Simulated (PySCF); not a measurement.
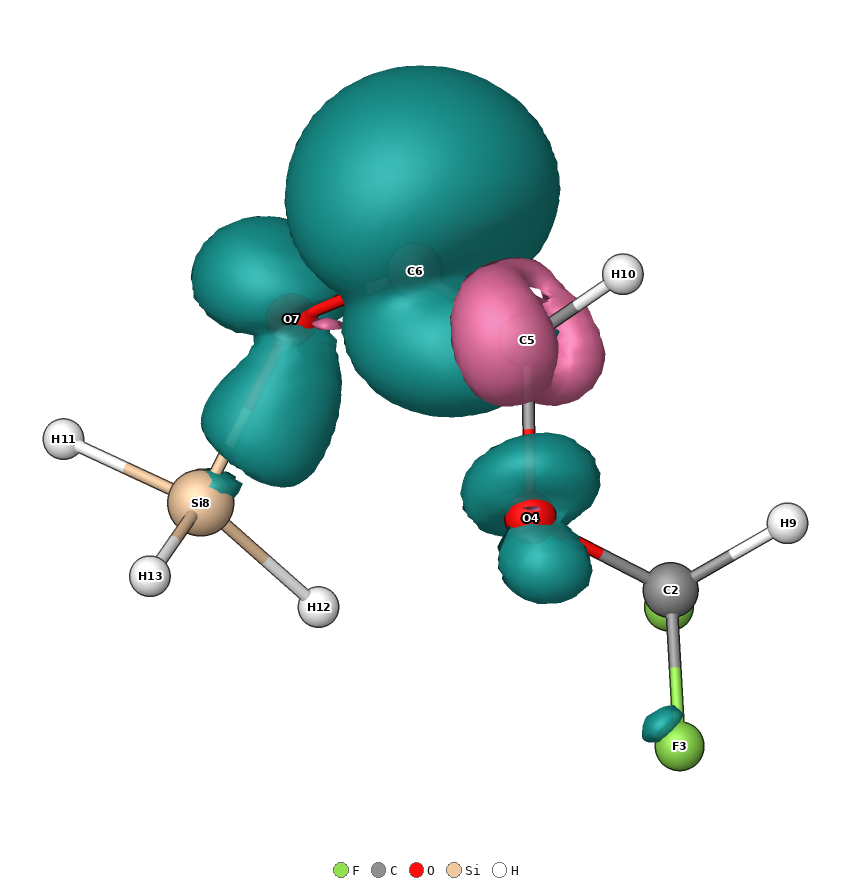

Figure. C$_{3}$H$_{5}$F$_{2}$O$_{2}$Si (doublet). Isosurfaces of the spin density at +0.02 (teal) and −0.02 e/Å³ (pink), seen at a tilt.

Geometry: GFN2-xTB.

All numbers below come from UKS B3LYP, pcH-1 on C F H O Si, non-relativistic, mean-field spin-orbit, GIAO (PySCF 2.14.0, density-fitted response routines).

```xyz
13

F    -0.8979    0.6110   -1.8282
C    -1.7571    0.0998   -0.8983
F    -2.6387    1.0793   -0.6454
O    -1.1245   -0.2191    0.2402
C    -0.4304   -1.4726    0.2021
C     0.8703   -1.4884    0.3316
O     1.7932   -0.6348    0.5483
Si    1.8417    1.0067    0.8357
H    -2.2885   -0.7410   -1.3865
H    -1.0501   -2.3353    0.0307
H     3.2727    1.1008    1.0865
H     1.3992    1.6929   -0.3709
H     1.0057    1.3011    1.9931
```

Question: Where is the unpaired spin?

Answer: The unpaired spin (1 electron) lies mostly on C6 (about 0.7) and O7 (about 0.1), in electrons by Hirshfeld's partition.

Timing: the PySCF run behind this (13 atoms in its input) took 62 s on one thread of Arm Neoverse V2, with a peak memory of 1 GiB. The host was shared with other jobs.
